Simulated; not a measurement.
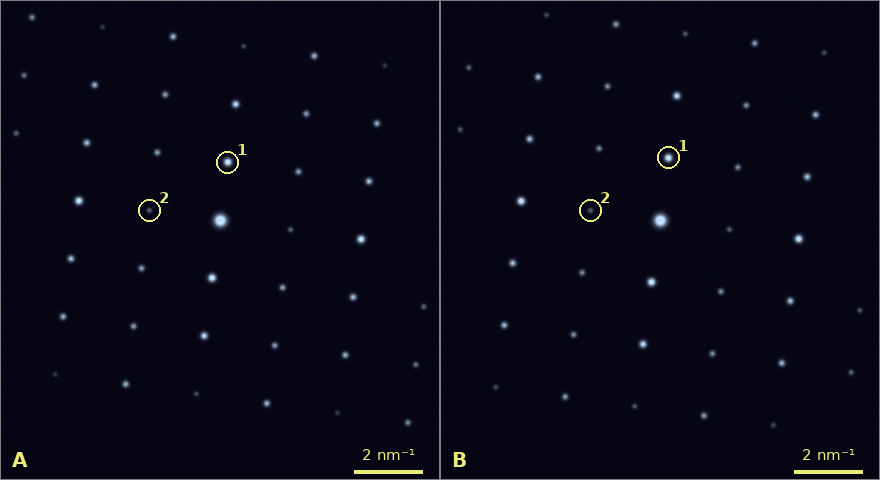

Kinematic electron diffraction patterns (120 kV, B = 0.5 Å², same scale) along [010] of the run's own cell, for the start and the end of one relaxation of HfWS3 with DFT PBE, scalar-relativistic, plane waves, PAW. k mesh 8×8×8. The start is a generated model structure, and the relaxation ends in the nearest stationary point of its symmetry, not necessarily the ground state. Spot 1 is 0 0 -1 and spot 2 is -1 0 0 in both.

Start structure:

```
Hf W S
1.0
     4.79995    0.00000    0.00000
     0.00000    4.79995    0.00000
     0.00000    0.00000    5.36553
Hf W S
1 1 3
Direct
  0.50000 0.50000 0.49293
  0.00000 0.00000 0.38098
  0.50000 0.50000 0.91462
  0.00000 0.50000 0.33573
  0.50000 0.00000 0.33573
```

Which pattern belongs to the start structure, and which to the relaxed one?

Answer. B is the start: its cell gives d(1) = 5.366 Å, d(2) = 4.800 Å and an angle of 90.0°. A is the relaxed structure, with d(1) = 5.750 Å (+7.2 %), d(2) = 4.721 Å (-1.6 %) and 90.0°.

What did the relaxation do to the structure and the energy?

Answer. The volume changed by +3.7 % to 25.63 Å³ an atom; with the mean shift removed, the atoms moved by up to 0.11 Å relative to the cell; the space group stayed P4mm (No. 99); the free energy fell by 5.9 meV an atom. Relaxed cell: a = 4.721 Å, b = 4.721 Å, c = 5.750 Å, α = 90.00°, β = 90.00°, γ = 90.00°.

The PBE cell relaxation behind this (5 atoms in its input) needed 14 min (wall time) on one thread of Arm Neoverse V1, with a peak memory of 0.74 GiB. The command was `dft run input.yaml --threads 1 --pin off --max-ram 2560MiB --backend cpu --events-out ev --progress --plain --runs-dir out`. The host was shared with other jobs. The program was a development build.
